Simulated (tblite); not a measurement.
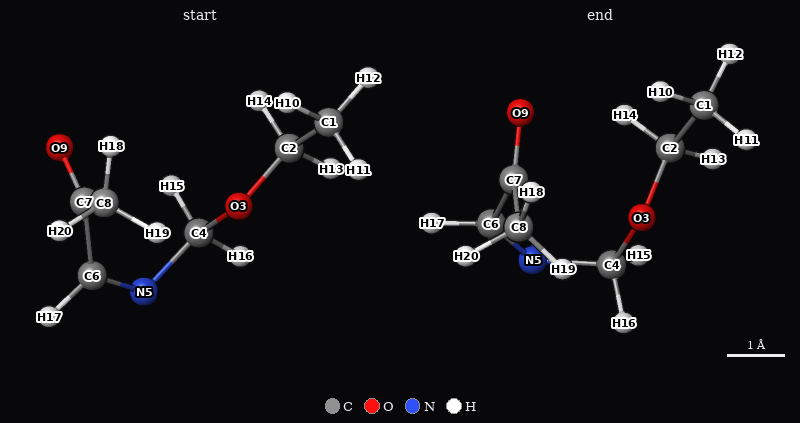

The structure of C₆H₁₁NO₂ before (left) and after (right) a relaxation, at one scale.

Style: ball-and-stick. Shown from a free direction.

Theory: GFN2-xTB geometry optimisation, gas phase in tblite. 

> What changed between the two?

Over 139 geometry steps the energy falls by 8.70 kcal/mol. H17 moves most after the best rigid fit: 1.87 Å. By element the largest moves are H 1.87 Å, O 1.48 Å, C 0.97 Å, N 0.63 Å. Some distances before and after: O3–C4 1.444 → 1.403 Å, C4–N5 1.460 → 1.429 Å, N5–C6 1.286 → 1.256 Å, C1–H10 1.107 → 1.086 Å. Among the angles between lasting bonds that change: C4–N5–C6 116.9° → 121.1°, N5–C6–H17 120.9° → 116.8°, C2–O3–C4 111.1° → 114.9°. Among other motions, groups turn about O3–C4 by about 85°, C4–N5 by about 65°, C6–C7 by about 25°.

Run time: the GFN2-xTB geometry optimisation behind this (20 atoms in its input) needed 1.7 s (wall time) on one thread of Arm Neoverse N1, with a peak memory of 0.18 GiB. The host was shared, so the time is rough.
